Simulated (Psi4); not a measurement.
Excited-state calculation of GaH2O (part 2 of 2)

Continued. System: GaH2O, multiplicity 2, SMILES [O][GaH2]. Method: TDHF/6-311G, UHF (Psi4 1.11). The geometry comes from this level: PBE0-D4/def2-TZVP.

Geometry of the input (Å):
```
O  -0.8857  -0.4946  1.3221
Ga 0.0788  0.0195  -0.1009
H  -0.6752  -0.0408  -1.4603
H  1.5376  0.4556  0.2187
```

Output, continued
```
     Residual threshold  : 1.0000e-04
     Initial guess       : denominators
     Reference           : UHF
     Solver type         : RPA (Hamiltonian)

  ==> Requested Excitations <==

      10 singlet states with A symmetry

  ==> Seeking the lowest 10 singlet states with A symmetry

                        Generalized Hamiltonian Solver

  ==> Options <==

    Max number of iterations        = 60
    Eigenvector tolerance           = 1.0000e-04
    Max number of expansion vectors = 2000

  => Iterations <=
                              Max[D[value]]     Max[|R|]   # vectors
  HamiltonianSolver iter   1:   3.37595e-01  4.04052e-01     40
  HamiltonianSolver iter   2:   9.13174e-02  1.57745e-01     60
  HamiltonianSolver iter   3:   6.64767e-03  8.15885e-02     80
  HamiltonianSolver iter   4:   1.14710e-03  3.23556e-02    100
  HamiltonianSolver iter   5:   1.73991e-04  1.01652e-02    120
  HamiltonianSolver iter   6:   8.27698e-06  3.07486e-03    134
  HamiltonianSolver iter   7:   3.35694e-07  8.80702e-04    142
  HamiltonianSolver iter   8:   2.04728e-08  2.25571e-04    146
  HamiltonianSolver iter   9:   1.05586e-09  8.26925e-05    150      Converged

******************************************************************************************
**********                               WARNING                                **********
**********  Length-gauge rotatory strengths are **NOT** gauge-origin invariant  **********
******************************************************************************************

                                    Excitation Energy         Total Energy        Oscillator Strength             Rotatory Strength
     #   Sym: GS->ES (Trans)        au              eV              au          au (length)    au (velocity)    au (length)    au (velocity)
    ---- -------------------- --------------- --------------- --------------- --------------- --------------- --------------- ---------------
     1        A->A (1 A)       0.01448         0.39406        -1999.17124      0.0000          0.0000         -0.0000         -0.0000
     2        A->A (1 A)       0.05994         1.63096        -1999.12578      0.0000          0.0180         -0.0000         -0.0000
     3        A->A (1 A)       0.24688         6.71793        -1998.93884      0.0000          0.0000          0.0000          0.0000
     4        A->A (1 A)       0.25601         6.96644        -1998.92971      0.0079          0.0006          0.0000          0.0000
     5        A->A (1 A)       0.25838         7.03081        -1998.92734      0.0044          0.0006         -0.0000         -0.0000
     6        A->A (1 A)       0.26264         7.14690        -1998.92307      0.0004          0.0002         -0.0000         -0.0000
     7        A->A (1 A)       0.26659         7.25424        -1998.91913      0.0000          0.0000          0.0000          0.0000
     8        A->A (1 A)       0.29375         7.99338        -1998.89197      0.0290          0.0311         -0.0000         -0.0000
     9        A->A (1 A)       0.29629         8.06253        -1998.88943      0.0170          0.0264          0.0000          0.0000
     10       A->A (1 A)       0.30673         8.34657        -1998.87899      0.0341          0.0158          0.0000          0.0000

Contributing excitations and de-excitations
Only contributions with abs(coeff) > 1.00e-01 will be printed:

Excited State    1 (1 A):   0.01448 au   3146.31 nm f = 0.0000
Alpha orbitals:
  Sums of squares: Xssq =  9.571901e-04; Yssq =  8.508988e-04; Xssq - Yssq =  1.062913e-04
Beta orbitals:
  Sums of squares: Xssq =  1.002388e+00; Yssq =  2.494691e-03; Xssq - Yssq =  9.998937e-01
     19a (b) ->  22a (b)   -0.732759 (53.694%)
     19a (b) ->  24a (b)   -0.558791 (31.225%)
     19a (b) ->  28a (b)   -0.359490 (12.923%)
     19a (b) ->  37a (b)   -0.130875 ( 1.713%)

Excited State    2 (1 A):   0.05994 au   760.19 nm f = 0.0000
Alpha orbitals:
  Sums of squares: Xssq =  1.174187e-03; Yssq =  7.803262e-04; Xssq - Yssq =  3.938608e-04
Beta orbitals:
  Sums of squares: Xssq =  1.000859e+00; Yssq =  1.252798e-03; Xssq - Yssq =  9.996061e-01
     17a (b) ->  22a (b)    0.281430 ( 7.920%)
     17a (b) ->  24a (b)    0.218303 ( 4.766%)
     17a (b) ->  28a (b)    0.156435 ( 2.447%)
     18a (b) ->  22a (b)    0.683869 (46.768%)
     18a (b) ->  24a (b)    0.512144 (26.229%)
     18a (b) ->  28a (b)    0.311891 ( 9.728%)
     18a (b) ->  37a (b)    0.108743 ( 1.183%)

Excited State    3 (1 A):   0.24688 au   184.56 nm f = 0.0000
Alpha orbitals:
  Sums of squares: Xssq =  6.530316e-01; Yssq =  2.998546e-04; Xssq - Yssq =  6.527318e-01
     21a (a) ->  22a (a)   -0.756750 (57.267%)
     21a (a) ->  26a (a)   -0.279863 ( 7.832%)
Beta orbitals:
  Sums of squares: Xssq =  3.478142e-01; Yssq =  5.459762e-04; Xssq - Yssq =  3.472682e-01
     20a (b) ->  21a (b)   -0.548473 (30.082%)
     20a (b) ->  26a (b)   -0.214839 ( 4.616%)

Excited State    4 (1 A):   0.25601 au   177.97 nm f = 0.0079
Alpha orbitals:
  Sums of squares: Xssq =  1.192607e-01; Yssq =  6.037946e-03; Xssq - Yssq =  1.132228e-01
     19a (a) ->  22a (a)   -0.286608 ( 8.214%)
     19a (a) ->  26a (a)   -0.104692 ( 1.096%)
Beta orbitals:
  Sums of squares: Xssq =  8.922207e-01; Yssq =  5.443533e-03; Xssq - Yssq =  8.867772e-01
     19a (b) ->  21a (b)    0.889772 (79.169%)
     19a (b) ->  26a (b)    0.276743 ( 7.659%)
     19a (b) ->  35a (b)    0.103946 ( 1.080%)

Excited State    5 (1 A):   0.25838 au   176.34 nm f = 0.0044
Alpha orbitals:
  Sums of squares: Xssq =  4.102711e-02; Yssq =  8.238858e-04; Xssq - Yssq =  4.020322e-02
     20a (a) ->  22a (a)   -0.176630 ( 3.120%)
Beta orbitals:
  Sums of squares: Xssq =  9.649692e-01; Yssq =  5.172410e-03; Xssq - Yssq =  9.597968e-01
     18a (b) ->  21a (b)    0.919660 (84.578%)
     18a (b) ->  26a (b)    0.318558 (10.148%)

Excited State    6 (1 A):   0.26264 au   173.48 nm f = 0.0004
Alpha orbitals:
  Sums of squares: Xssq =  5.372423e-01; Yssq =  1.319951e-02; Xssq - Yssq =  5.240428e-01
     20a (a) ->  28a (a)   -0.110366 ( 1.218%)
     21a (a) ->  25a (a)    0.672980 (45.290%)
     21a (a) ->  27a (a)   -0.107305 ( 1.151%)
     21a (a) ->  30a (a)    0.175215 ( 3.070%)
Beta orbitals:
  Sums of squares: Xssq =  4.894205e-01; Yssq =  1.346329e-02; Xssq - Yssq =  4.759572e-01
     17a (b) ->  22a (b)    0.126329 ( 1.596%)
     20a (b) ->  25a (b)    0.628240 (39.468%)
     20a (b) ->  30a (b)    0.172776 ( 2.985%)

Excited State    7 (1 A):   0.26659 au   170.91 nm f = 0.0000
Alpha orbitals:
  Sums of squares: Xssq =  3.481238e-01; Yssq =  3.583599e-04; Xssq - Yssq =  3.477655e-01
     21a (a) ->  22a (a)    0.561677 (31.548%)
     21a (a) ->  26a (a)    0.178490 ( 3.186%)
Beta orbitals:
  Sums of squares: Xssq =  6.536317e-01; Yssq =  1.397132e-03; Xssq - Yssq =  6.522345e-01
     20a (b) ->  21a (b)   -0.764074 (58.381%)
     20a (b) ->  26a (b)   -0.262207 ( 6.875%)

Excited State    8 (1 A):   0.29375 au   155.11 nm f = 0.0290
Alpha orbitals:
  Sums of squares: Xssq =  3.105502e-01; Yssq =  8.911756e-03; Xssq - Yssq =  3.016384e-01
     17a (a) ->  25a (a)   -0.123466 ( 1.524%)
     19a (a) ->  22a (a)   -0.122455 ( 1.500%)
     20a (a) ->  23a (a)    0.177569 ( 3.153%)
     20a (a) ->  25a (a)    0.387678 (15.029%)
     20a (a) ->  29a (a)    0.120376 ( 1.449%)
     20a (a) ->  30a (a)    0.108430 ( 1.176%)
     21a (a) ->  28a (a)   -0.195912 ( 3.838%)
     21a (a) ->  31a (a)   -0.101418 ( 1.029%)
Beta orbitals:
  Sums of squares: Xssq =  7.055435e-01; Yssq =  7.181892e-03; Xssq - Yssq =  6.983616e-01
     17a (b) ->  25a (b)    0.166860 ( 2.784%)
     18a (b) ->  23a (b)   -0.273588 ( 7.485%)
     18a (b) ->  25a (b)   -0.490632 (24.072%)
     18a (b) ->  29a (b)   -0.161030 ( 2.593%)
     18a (b) ->  30a (b)   -0.109259 ( 1.194%)
     20a (b) ->  22a (b)    0.470822 (22.167%)
     20a (b) ->  24a (b)    0.233826 ( 5.467%)
     20a (b) ->  28a (b)   -0.115346 ( 1.330%)
     20a (b) ->  31a (b)   -0.102149 ( 1.043%)

Excited State    9 (1 A):   0.29629 au   153.78 nm f = 0.0170
Alpha orbitals:
  Sums of squares: Xssq =  7.201091e-02; Yssq =  1.501300e-03; Xssq - Yssq =  7.050961e-02
     19a (a) ->  23a (a)   -0.173774 ( 3.020%)
     19a (a) ->  25a (a)   -0.133986 ( 1.795%)
Beta orbitals:
  Sums of squares: Xssq =  9.334121e-01; Yssq =  3.921666e-03; Xssq - Yssq =  9.294904e-01
     19a (b) ->  23a (b)    0.677925 (45.958%)
     19a (b) ->  25a (b)    0.514284 (26.449%)
     19a (b) ->  27a (b)    0.310948 ( 9.669%)
     19a (b) ->  29a (b)    0.289880 ( 8.403%)

Excited State   10 (1 A):   0.30673 au   148.55 nm f = 0.0341
Alpha orbitals:
  Sums of squares: Xssq =  9.402300e-01; Yssq =  1.804338e-03; Xssq - Yssq =  9.384257e-01
     20a (a) ->  22a (a)   -0.912672 (83.297%)
     20a (a) ->  26a (a)   -0.313377 ( 9.821%)
Beta orbitals:
  Sums of squares: Xssq =  6.261728e-02; Yssq =  1.042933e-03; Xssq - Yssq =  6.157434e-02
     17a (b) ->  21a (b)   -0.132767 ( 1.763%)
     18a (b) ->  21a (b)   -0.192087 ( 3.690%)

******************************************************************************************
**********                               WARNING                                **********
**********       The names of excited state variables changed between 1.5       **********
**********     and 1.6. For a quick solution, remove the symmetry specifier     **********
**********   from the variable name. For full details, see 'Notes on Psivars'   **********
**********                        in the documentation.                         **********
******************************************************************************************
```

Standard output
```
root 1: 0.3941 eV  f = 0.0000  A
root 2: 1.6310 eV  f = 0.0000  A
root 3: 6.7179 eV  f = 0.0000  A
root 4: 6.9664 eV  f = 0.0079  A
root 5: 7.0308 eV  f = 0.0044  A
root 6: 7.1469 eV  f = 0.0004  A
root 7: 7.2542 eV  f = 0.0000  A
root 8: 7.9934 eV  f = 0.0290  A
root 9: 8.0625 eV  f = 0.0170  A
root 10: 8.3466 eV  f = 0.0341  A
total energy -1999.18571822 hartree = -54400.61426 eV
```

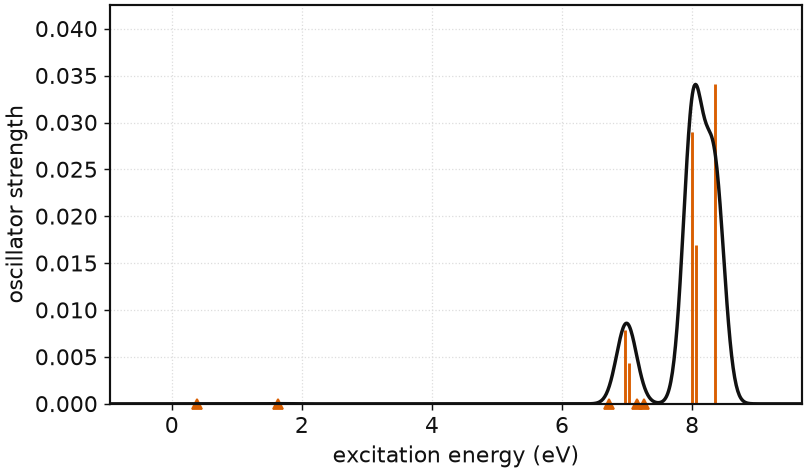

**Figure 1.** Computed excitations as sticks (degenerate states added up, dark ones marked on the axis), with a Gaussian envelope of 0.35 eV full width at half maximum, scaled to the tallest. Of the 10 states the lowest lies at 0.39 eV (f = 0.000); the strongest line is at 8.35 eV, or 149 nm (f = 0.034).

Key numbers

| quantity | value |
| --- | --- |
| outcome | converged |
| total energy | −1999.185718 hartree |
| basis functions | 58 |
| ⟨S²⟩ | 0.758 |
| dipole moment | 2.54 D |
| lowest excitation | 0.39 eV |
| wall time | 8.7 s |
| peak memory | 0.24 GiB |

Remarks

Settings noted for this run: mom_start set to 5; maxiter set to 100 (from 50); damping_percentage set to null (from 40). Also noted for this run: occupations held by overlap or a lasting level shift; may not be the lowest state.

Hardware used: one thread of Intel Xeon Platinum 8259CL (Skylake/Cascade Lake). The host was shared with other jobs.
